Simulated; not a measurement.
**Σ3 (111) boundary in fcc Cu: structure and resistance**

Aim: the relaxed structure and the specific resistance of the Σ3 (111) boundary in fcc Cu.

Program: an electronic-structure code. Level of theory: plane-wave DFT, PBEsol, PAW files; relaxation of a bicrystal slab with its lowest layers held; PAW set soft_1, in the first sound run; inputs show where later runs differ. Results are calculated unless marked as measured.

### Step 1. Starting point

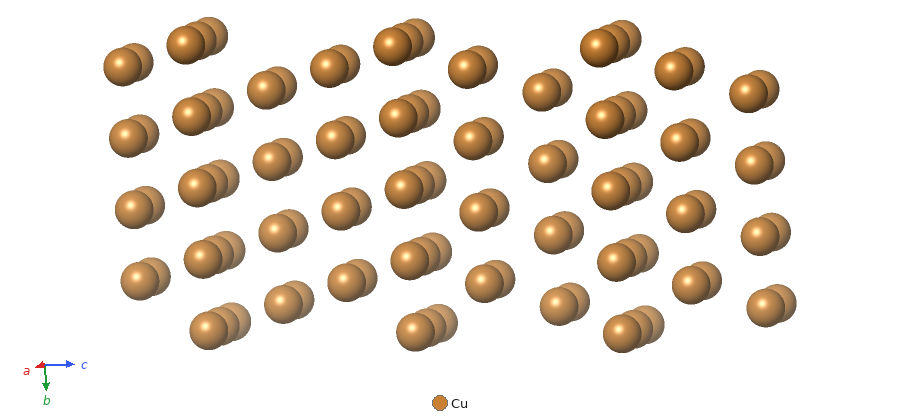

The starting structure, seen from the side, with the c axis across the page (copper orange). 2×4×1 cells are drawn. Some periodic images of atoms are drawn too.

The cell holds 10 atoms: 10 Cu. Cell: a = 2.556 Å, b = 2.556 Å, c = 29.784 Å, α = 90.0°, β = 90.0°, γ = 120.0°. It derives from Cu. built on the (1 1 1) plane; 1 overlapping atoms removed and the grains opened by 0 Å. Vacuum lies along c.

### Step 2. Relaxing the bicrystal

The boundary is built by mirroring the lower grain in the boundary plane and removing any atoms that overlap. A thin bicrystal slab is relaxed first, with the lowest layers held and the upper grain free to shift and open.

The input, input.yaml:

```yaml
crystal:
  lattice:
    - [2.5561627297, 0.0, 0.0]
    - [-1.2780813649, 2.2137018601, 0.0]
    - [0.0, 0.0, 29.7838831619]
  atoms:
    - { symbol: Cu, position: [0.6666666666, 0.3333333333, 0.1678760279] }
    - { symbol: Cu, position: [0.9999999999, 1.0, 0.2379507766] }
    - { symbol: Cu, position: [0.3333333333, 0.6666666666, 0.3080255254] }
    - { symbol: Cu, position: [0.6666666666, 0.3333333333, 0.3781002741] }
    - { symbol: Cu, position: [0.0, 0.0, 0.4481750228] }
    - { symbol: Cu, position: [0.6666666666, 0.3333333333, 0.5182497716] }
    - { symbol: Cu, position: [0.3333333333, 0.6666666666, 0.5883245203] }
    - { symbol: Cu, position: [0.9999999999, 1.0, 0.6583992691] }
    - { symbol: Cu, position: [0.6666666666, 0.3333333333, 0.7284740178] }
    - { symbol: Cu, position: [0.3333333332, 0.6666666666, 0.7985487665] }
kpoints:
  mp_grid: { grid: [10, 10, 1] }
hamiltonian:
  xc: pbesol
  pseudopotentials: { kind: paw, paw: { folder: soft_1 }, xc_functional: pbe }
scf:
  occupations: { method: fermi_dirac, width: 0.1 }
relax:
  f_tol: 0.03
  max_steps: 80
  constraints: [{ sites: [0, 1] }]
```

On the command line:

```bash
$ dft run input.yaml --threads 4 --pin off --max-ram 15360MiB --backend cpu --events-out ev --progress --plain --runs-dir out
```

Numbers of over 12 decimals in the logs are rounded to 6 here.

What it wrote:

```text
Engine: dft, aarch64-unknown-linux-gnu
Pseudopotentials: kind: paw
Pseudopotential: Cu, paw, valence charge 19, recommended cutoff 420 eV (normal), soft_1/Cu.paw
Functional definition: PBEsol
  exchange = pbesol_x
  correlation = pbesol_c
Crystal: 10 atoms, lattice volume = 168.535 Å³
Basis set: ecut = 420 eV, 3357 PW (Γ), exchange–correlation on 36×36×400 points (8 copies of the dense FFT grid, shifted against one another)
Bands: 114, of which v1, the nominal top of the filled ones, is band 95 counted from 1 (94 counted from 0)
Symmetry: 6 space group operations
Space group: P3m1 (ITA 156), of the structure as read, at distance tolerance 5.5e-5 Å
k-points: 14 of 100 (time reversal used)
Non-local potential: Cu, projectors of the file, l = 0: 3, l = 1: 2, l = 2: 3, l = 3: 1
PAW form: soft (Blöchl's): semilocal exchange-correlation on the pseudo side does not see the compensation charge
PAW frozen core: Cu, regenerated for the run's functional, and the local potential with it (the file was generated under x = pbe(κ = 0.804, μ = 0.219515), c = pbe(β = 0.066725))
PAW one-centre angular grid: Cu, 590 points (default); XC on 64 Gauss nodes
Initial density: superposition of atomic densities (neutral atoms: chi_scale 0, normalization atom)
Initial wavefunctions: pseudopotential atomic-orbital guess
Functional: x = pbesol(κ = 0.804, μ = 0.123457), c = pbesol(β = 0.046)
SCF iter   1: F=—  HF=-65897.039762 eV  |F-HF|=—  |Δ(HF+E_count)|=         —  Δρ=2.43e-1  dr2=5.94e1  ethr=3.10e-3  ⟨swp⟩=5.6  Hψ=5634  notcnv=0  defer=42
preconditioner: auto → LDOS  [metal: Δε(μ)=0.040 eV  Ē_g=8.572 eV  σ=0.100 eV  W_gap=0.10  n_scr=26 (ndim 8)  ℏωp=30.0 eV  f_vac=0.285  D(μ)=5.34/eV (n_scr^D=22)  β→1.0]
SCF iter   2: F=—  HF=-65963.476277 eV  |F-HF|=—  |Δ(HF+E_count)|=    6.64e1  Δρ=4.93e-1  dr2=2.24e2  ethr=3.10e-3  ⟨swp⟩=4.0  Hψ=5224  notcnv=0  defer=114  recentre
SCF iter   3: F=—  HF=-65887.126443 eV  |F-HF|=—  |Δ(HF+E_count)|=    7.63e1  Δρ=5.52e-2  dr2=3.46e0  ethr=3.10e-3  ⟨swp⟩=4.0  Hψ=4492  notcnv=0  defer=115
SCF iter   4: F=—  HF=-65886.597415 eV  |F-HF|=—  |Δ(HF+E_count)|=   5.29e-1  Δρ=2.31e-2  dr2=5.03e-1  ethr=1.82e-3  ⟨swp⟩=2.1  Hψ=2690  notcnv=0  defer=113
SCF iter   5: F=—  HF=-65886.508974 eV  |F-HF|=—  |Δ(HF+E_count)|=   8.84e-2  Δρ=6.28e-3  dr2=3.80e-2  ethr=2.65e-4  ⟨swp⟩=2.0  Hψ=2703  notcnv=0  defer=113
SCF iter   6: F=—  HF=-65886.511081 eV  |F-HF|=—  |Δ(HF+E_count)|=   2.11e-3  Δρ=2.30e-3  dr2=5.22e-3  ethr=2.00e-5  ⟨swp⟩=2.0  Hψ=2353  notcnv=0  defer=113
SCF iter   7: F=—  HF=-65886.512001 eV  |F-HF|=—  |Δ(HF+E_count)|=   9.20e-4  Δρ=8.35e-4  dr2=6.81e-4  ethr=2.75e-6  ⟨swp⟩=2.0  Hψ=2225  notcnv=0  defer=113
SCF iter   8: F=—  HF=-65886.512596 eV  |F-HF|=—  |Δ(HF+E_count)|=   5.95e-4  Δρ=4.30e-4  dr2=3.95e-4  ethr=3.58e-7  ⟨swp⟩=2.2  Hψ=2342  notcnv=0  defer=113
SCF iter   9: F=—  HF=-65886.512580 eV  |F-HF|=—  |Δ(HF+E_count)|=   1.65e-5  Δρ=2.06e-4  dr2=1.25e-4  ethr=2.08e-7  ⟨swp⟩=1.9  Hψ=1835  notcnv=0  defer=113
SCF iter  10: F=-65886.512563 eV  HF=-65886.512572 eV  |F-HF|=9.24e-6  |Δ(HF+E_count)|=   7.49e-6  Δρ=7.15e-5  dr2=1.42e-5  ethr=1.18e-8  ⟨swp⟩=3.3  Hψ=5513  notcnv=0
SCF 1 converged in 10 iterations: F = -65886.512563 eV  dr2 = 1.42e-5
  greatest PAW one-centre occupation: 1.000 electrons in one spin orbital (limit 2), on the Cu atom at site 0 (counted from 0), in its partial waves of l = 0
relax step   1: F+E_penalty+E_count = -65886.51256278 eV  Δ(F+E_penalty+E_count) = +0.000e0 eV  max|allowed force component| = 3.096e-1 eV/Å  Δτ_max = 0.0000 Å  (10 SCF iters, dr2 threshold 2.25e-5 eV, accepted)
Initial density: handed on by an earlier stage of this run
Initial wavefunctions: those handed on with the density
iter 1 solved again at ethr=8.23e-4 eV; its pass at ethr=3.10e-3 eV (dr2=1.56e0 eV) is discarded
SCF iter   1: F=—  HF=-65886.780733 eV  |F-HF|=—  |Δ(HF+E_count)|=         —  Δρ=2.92e-2  dr2=1.58e0  ethr=8.23e-4  ⟨swp⟩=1.0  Hψ=6798  notcnv=0  defer=87
preconditioner: auto → LDOS  [metal: Δε(μ)=0.039 eV  Ē_g=9.532 eV  σ=0.100 eV  W_gap=0.10  n_scr=26 (ndim 8)  ℏωp=30.0 eV  f_vac=0.290  D(μ)=3.46/eV (n_scr^D=18)  β→1.0]
SCF iter   2: F=—  HF=-65886.941559 eV  |F-HF|=—  |Δ(HF+E_count)|=   1.61e-1  Δρ=4.09e-2  dr2=1.80e0  ethr=8.23e-4  ⟨swp⟩=3.4  Hψ=3011  notcnv=0  defer=87
SCF iter   3: F=—  HF=-65886.564796 eV  |F-HF|=—  |Δ(HF+E_count)|=   3.77e-1  Δρ=4.56e-3  dr2=3.67e-1  ethr=8.23e-4  ⟨swp⟩=2.0  Hψ=2857  notcnv=0  defer=121
SCF iter   4: F=—  HF=-65886.559484 eV  |F-HF|=—  |Δ(HF+E_count)|=   5.31e-3  Δρ=2.25e-3  dr2=6.21e-3  ethr=1.93e-4  ⟨swp⟩=1.9  Hψ=1624  notcnv=0  defer=121
SCF iter   5: F=—  HF=-65886.559847 eV  |F-HF|=—  |Δ(HF+E_count)|=   3.64e-4  Δρ=2.76e-3  dr2=8.45e-3  ethr=3.27e-6  ⟨swp⟩=3.0  Hψ=3288  notcnv=0  defer=121
SCF iter   6: F=—  HF=-65886.558709 eV  |F-HF|=—  |Δ(HF+E_count)|=   1.14e-3  Δρ=5.15e-4  dr2=1.73e-3  ethr=3.27e-6  ⟨swp⟩=2.0  Hψ=2275  notcnv=0  defer=121
SCF iter   7: F=—  HF=-65886.558914 eV  |F-HF|=—  |Δ(HF+E_count)|=   2.05e-4  Δρ=6.48e-4  dr2=5.53e-4  ethr=9.08e-7  ⟨swp⟩=2.1  Hψ=2189  notcnv=0  defer=121
SCF iter   8: F=—  HF=-65886.558826 eV  |F-HF|=—  |Δ(HF+E_count)|=   8.82e-5  Δρ=1.64e-4  dr2=4.45e-5  ethr=2.91e-7  ⟨swp⟩=2.0  Hψ=2476  notcnv=0  defer=121
SCF iter   9: F=-65886.558831 eV  HF=-65886.558831 eV  |F-HF|=2.24e-7  |Δ(HF+E_count)|=   5.20e-6  Δρ=3.88e-5  dr2=3.88e-6  ethr=3.15e-9  ⟨swp⟩=3.1  Hψ=6412  notcnv=0
SCF 2 converged in 9 iterations: F = -65886.558831 eV  dr2 = 3.88e-6
relax step   2: F+E_penalty+E_count = -65886.55883102 eV  Δ(F+E_penalty+E_count) = -4.627e-2 eV  max|allowed force component| = 2.002e-1 eV/Å  Δτ_max = 0.1918 Å  (9 SCF iters, dr2 threshold 5.99e-6 eV, accepted)
iter 1 solved again at ethr=6.45e-4 eV; its pass at ethr=3.10e-3 eV (dr2=1.23e0 eV) is discarded
SCF iter   1: F=—  HF=-65886.763538 eV  |F-HF|=—  |Δ(HF+E_count)|=         —  Δρ=2.69e-2  dr2=1.28e0  ethr=6.45e-4  ⟨swp⟩=1.1  Hψ=6406  notcnv=0  defer=104
preconditioner: auto → LDOS  [metal: Δε(μ)=0.107 eV  Ē_g=9.631 eV  σ=0.100 eV  W_gap=0.25  n_scr=26 (ndim 8)  ℏωp=30.0 eV  f_vac=0.297  D(μ)=3.25/eV (n_scr^D=16)  β→1.0]
SCF iter   2: F=—  HF=-65886.905093 eV  |F-HF|=—  |Δ(HF+E_count)|=   1.42e-1  Δρ=3.73e-2  dr2=1.51e0  ethr=6.45e-4  ⟨swp⟩=2.9  Hψ=3065  notcnv=0  defer=104
SCF iter   3: F=—  HF=-65886.588586 eV  |F-HF|=—  |Δ(HF+E_count)|=   3.17e-1  Δρ=3.50e-3  dr2=2.50e-1  ethr=6.45e-4  ⟨swp⟩=2.0  Hψ=3193  notcnv=0  defer=121
SCF iter   4: F=—  HF=-65886.584333 eV  |F-HF|=—  |Δ(HF+E_count)|=   4.25e-3  Δρ=2.68e-3  dr2=7.24e-3  ethr=1.32e-4  ⟨swp⟩=1.7  Hψ=1859  notcnv=0  defer=121
SCF iter   5: F=—  HF=-65886.584760 eV  |F-HF|=—  |Δ(HF+E_count)|=   4.27e-4  Δρ=3.02e-3  dr2=9.41e-3  ethr=3.81e-6  ⟨swp⟩=3.0  Hψ=3256  notcnv=0  defer=121
SCF iter   6: F=—  HF=-65886.583287 eV  |F-HF|=—  |Δ(HF+E_count)|=   1.47e-3  Δρ=5.35e-4  dr2=1.33e-3  ethr=3.81e-6  ⟨swp⟩=2.0  Hψ=2190  notcnv=0  defer=121
SCF iter   7: F=—  HF=-65886.583449 eV  |F-HF|=—  |Δ(HF+E_count)|=   1.61e-4  Δρ=6.70e-4  dr2=7.12e-4  ethr=7.01e-7  ⟨swp⟩=2.0  Hψ=2356  notcnv=0  defer=121
SCF iter   8: F=—  HF=-65886.583373 eV  |F-HF|=—  |Δ(HF+E_count)|=   7.62e-5  Δρ=1.81e-4  dr2=4.30e-5  ethr=3.75e-7  ⟨swp⟩=2.0  Hψ=2182  notcnv=0  defer=121
SCF iter   9: F=—  HF=-65886.583369 eV  |F-HF|=—  |Δ(HF+E_count)|=   4.03e-6  Δρ=4.25e-5  dr2=3.02e-6  ethr=2.26e-8  ⟨swp⟩=2.4  Hψ=2375  notcnv=0  defer=121
SCF iter  10: F=-65886.583371 eV  HF=-65886.583371 eV  |F-HF|=5.57e-7  |Δ(HF+E_count)|=   1.90e-6  Δρ=2.15e-5  dr2=8.70e-7  ethr=1.32e-9  ⟨swp⟩=4.0  Hψ=5038  notcnv=0
SCF 3 converged in 10 iterations: F = -65886.583371 eV  dr2 = 8.70e-7
relax step   3: F+E_penalty+E_count = -65886.58337114 eV  Δ(F+E_penalty+E_count) = -2.454e-2 eV  max|allowed force component| = 4.871e-2 eV/Å  Δτ_max = 0.1923 Å  (10 SCF iters, dr2 threshold 2.50e-6 eV, accepted)
iter 1 solved again at ethr=7.26e-4 eV; its pass at ethr=3.10e-3 eV (dr2=1.38e0 eV) is discarded
SCF iter   1: F=—  HF=-65886.827939 eV  |F-HF|=—  |Δ(HF+E_count)|=         —  Δρ=2.79e-2  dr2=1.37e0  ethr=7.26e-4  ⟨swp⟩=1.1  Hψ=6588  notcnv=0  defer=103
preconditioner: auto → LDOS  [metal: Δε(μ)=0.119 eV  Ē_g=9.660 eV  σ=0.100 eV  W_gap=0.27  n_scr=26 (ndim 8)  ℏωp=30.0 eV  f_vac=0.302  D(μ)=3.20/eV (n_scr^D=16)  β→1.0]
SCF iter   2: F=—  HF=-65886.909771 eV  |F-HF|=—  |Δ(HF+E_count)|=   8.18e-2  Δρ=3.77e-2  dr2=1.44e0  ethr=7.23e-4  ⟨swp⟩=3.1  Hψ=2822  notcnv=0  defer=103
SCF iter   3: F=—  HF=-65886.616308 eV  |F-HF|=—  |Δ(HF+E_count)|=   2.93e-1  Δρ=1.15e-2  dr2=4.38e-1  ethr=7.23e-4  ⟨swp⟩=2.0  Hψ=2805  notcnv=0  defer=123
SCF iter   4: F=—  HF=-65886.594813 eV  |F-HF|=—  |Δ(HF+E_count)|=   2.15e-2  Δρ=4.68e-3  dr2=2.43e-2  ethr=2.31e-4  ⟨swp⟩=1.4  Hψ=1562  notcnv=0  defer=123
SCF iter   5: F=—  HF=-65886.589643 eV  |F-HF|=—  |Δ(HF+E_count)|=   5.17e-3  Δρ=9.37e-4  dr2=1.91e-3  ethr=1.28e-5  ⟨swp⟩=2.6  Hψ=2643  notcnv=0  defer=123
SCF iter   6: F=—  HF=-65886.589751 eV  |F-HF|=—  |Δ(HF+E_count)|=   1.08e-4  Δρ=4.16e-4  dr2=1.27e-3  ethr=1.01e-6  ⟨swp⟩=2.0  Hψ=2214  notcnv=0  defer=123
SCF iter   7: F=—  HF=-65886.590038 eV  |F-HF|=—  |Δ(HF+E_count)|=   2.87e-4  Δρ=2.16e-4  dr2=8.90e-5  ethr=6.69e-7  ⟨swp⟩=1.5  Hψ=1527  notcnv=0  defer=123
SCF iter   8: F=—  HF=-65886.590030 eV  |F-HF|=—  |Δ(HF+E_count)|=   8.65e-6  Δρ=9.91e-5  dr2=2.42e-5  ethr=4.69e-8  ⟨swp⟩=2.0  Hψ=2599  notcnv=0  defer=123
SCF iter   9: F=—  HF=-65886.590037 eV  |F-HF|=—  |Δ(HF+E_count)|=   6.94e-6  Δρ=3.73e-5  dr2=4.86e-6  ethr=1.28e-8  ⟨swp⟩=1.9  Hψ=1820  notcnv=0  defer=123
SCF iter  10: F=—  HF=-65886.590038 eV  |F-HF|=—  |Δ(HF+E_count)|=   1.97e-6  Δρ=1.46e-5  dr2=5.27e-7  ethr=2.56e-9  ⟨swp⟩=1.9  Hψ=1829  notcnv=0  defer=123
SCF iter  11: F=-65886.590039 eV  HF=-65886.590039 eV  |F-HF|=6.69e-10  |Δ(HF+E_count)|=   3.80e-7  Δρ=4.40e-6  dr2=4.00e-8  ethr=5.26e-11  ⟨swp⟩=3.2  Hψ=6166  notcnv=0
SCF 4 converged in 11 iterations: F = -65886.590039 eV  dr2 = 4.00e-8
relax step   4: F+E_penalty+E_count = -65886.59003887 eV  Δ(F+E_penalty+E_count) = -6.668e-3 eV  max|allowed force component| = 2.261e-2 eV/Å  Δτ_max = 0.1566 Å  (11 SCF iters, accepted)
SCF converged after 11 iterations
Free energy (F): -65886.590039 eV
Harris-Foulkes:  -65886.590039 eV  (|F-HF|=6.69e-10)
Internal energy: -65886.483716 eV  (E = F + TS)
E sigma→0 (E₀):  -65886.536877 eV
Entropy (-TS):   -0.106323 eV (-10.632 meV/atom)
Fermi energy:    9.898253 eV
--- Per-component energies (eV) ---
  E_band       = -4878.409594
  E_kinetic    = 2623.452832
  E_local      = -342924.080340  (includes V_loc(G=0)·N_el)
  E_nonlocal   = 8912.293710
  E_hartree    = 167397.848732
  E_xc         = -686.629450
  E_vxc        = -889.910722  (∫ρ·V_xc dr)
  E_paw        = -17785.670608  (= ΣΔE_a)
  E_vpaw       = -7395.818829  (= ΣTr[D̂ρ^β])
  E_aug_tail   = 0.009659  (compensation charges beyond the density's cutoff)
  E_ewald      = 116574.229723
  E_core_change = 2.062027  (= ΣΔE_core)
  E_smearing   = -0.106323  (= −TS)
  E_closure    = 0.000000  (closes the sum)
  Σ components = -65886.590039   (vs F -65886.590039, Δ=0.00e0)
--- Forces (eV/Å), atoms counted from 1 ---
  atom   1  Cu     0.00000000    -0.00000000     0.29267071
  atom   2  Cu    -0.00000000    -0.00000000    -0.30682754
  atom   3  Cu     0.00000000     0.00000000    -0.01182600
  atom   4  Cu     0.00000000     0.00000000    -0.00512792
  atom   5  Cu    -0.00000000     0.00000000     0.00157060
  atom   6  Cu     0.00000000     0.00000000     0.01213350
  atom   7  Cu     0.00000000    -0.00000000     0.00660946
  atom   8  Cu     0.00000000     0.00000000     0.02261158
  atom   9  Cu    -0.00000000    -0.00000000     0.00356825
  atom  10  Cu     0.00000000    -0.00000000    -0.01539352
  max |Σ_I F_I| component: 1.09e-5 eV/Å
--- Relaxed structure (4 steps of the walk, 4 accepted, 0 SCFs on fresh bases) ---
  F+E_penalty+E_count = -65886.59003887 eV   max|allowed force component| = 2.261e-2 eV/Å
  atoms:
    - { symbol: Cu, position: [0.666667, 0.333333, 0.1678760279] }
    - { symbol: Cu, position: [1.0, 1.000000, 0.237951] }
    - { symbol: Cu, position: [0.333333, 0.666667, 0.305467] }
    - { symbol: Cu, position: [0.666667, 0.333333, 0.373336] }
    - { symbol: Cu, position: [-2.93332996199775e-17, -1.5075621354688994e-17, 0.441290] }
    - { symbol: Cu, position: [0.666667, 0.333333, 0.509398] }
    - { symbol: Cu, position: [0.333333, 0.666667, 0.577223] }
    - { symbol: Cu, position: [1.0, 1.000000, 0.645261] }
    - { symbol: Cu, position: [0.666667, 0.333333, 0.713067] }
    - { symbol: Cu, position: [0.333333, 0.666667, 0.780655] }
```

The job ended after 42 s (4 threads of Arm Neoverse V1, shared host; peak memory 0.72 GiB; 2.6 min of CPU time).

The steps of the relaxation:

| step | energy less that of the first step (eV) | largest force component (eV/Å) |
| --- | --- | --- |
| 1 | 0.0000 | 0.3096 |
| 2 | -0.0463 | 0.2002 |
| 3 | -0.0708 | 0.0487 |
| 4 | -0.0775 | 0.0226 |

Forces are held to the 6 operations that the run works with; a distortion that breaks them can't arise in this run.

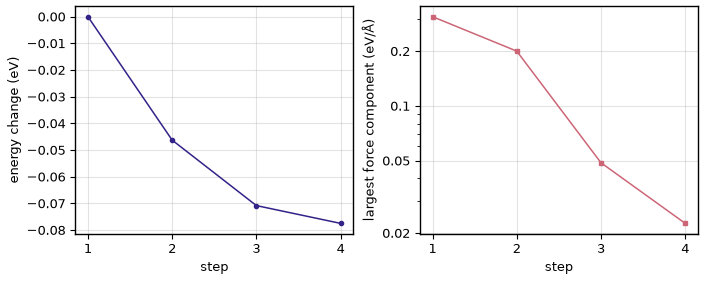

Energy and largest force along the relaxation.

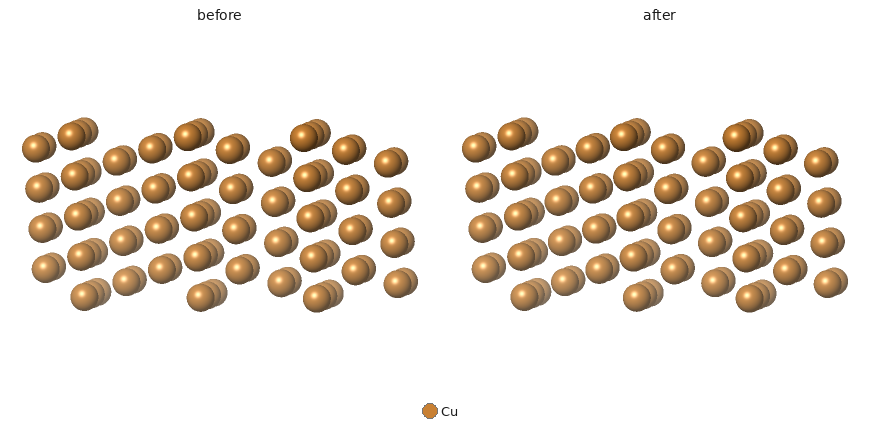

Before and after, at one scale.

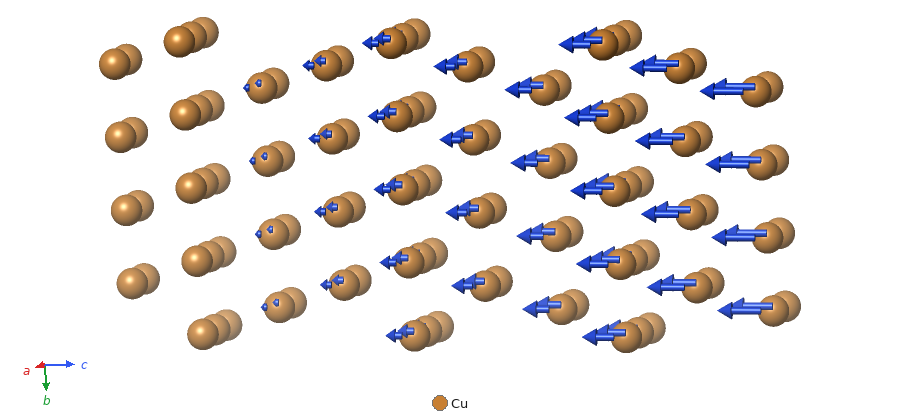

Displacements in the relaxation, exaggerated; the longest in the cell stands for 0.53 Å. 2×4×1 cells are drawn. Some periodic images of atoms are drawn too.

The atoms that moved most (Å):

| atom | dx | dy | dz | length |
| --- | --- | --- | --- | --- |
| Cu10 | 0.000 | 0.000 | -0.533 | 0.533 |
| Cu9 | 0.000 | 0.000 | -0.459 | 0.459 |
| Cu8 | 0.000 | 0.000 | -0.391 | 0.391 |
| Cu7 | 0.000 | 0.000 | -0.331 | 0.331 |
| Cu6 | 0.000 | 0.000 | -0.264 | 0.264 |
| Cu5 | 0.000 | 0.000 | -0.205 | 0.205 |
| Cu4 | 0.000 | 0.000 | -0.142 | 0.142 |
| Cu3 | 0.000 | 0.000 | -0.076 | 0.076 |

This step gave:

| Item | Value |
| --- | --- |
| free energy | -65886.5900 eV |
| energy at zero smearing | -65886.5369 eV |
| Fermi energy | 9.898 eV |

The largest force component on a free atom ends at 0.023 eV/Å, under the tolerance of 0.03, after 4 steps.

(Part 1 of 3 ends here.)

[Logs are printed without paths, hosts, clocks, repeated set-up lines and the standing remarks that a program may print on its own settings, such as how far it seeks lower states.]

[Hosts, paths, dates, database ids (printed as entryN), source tags and the programs' standing remarks are cut or masked in the printed files.]
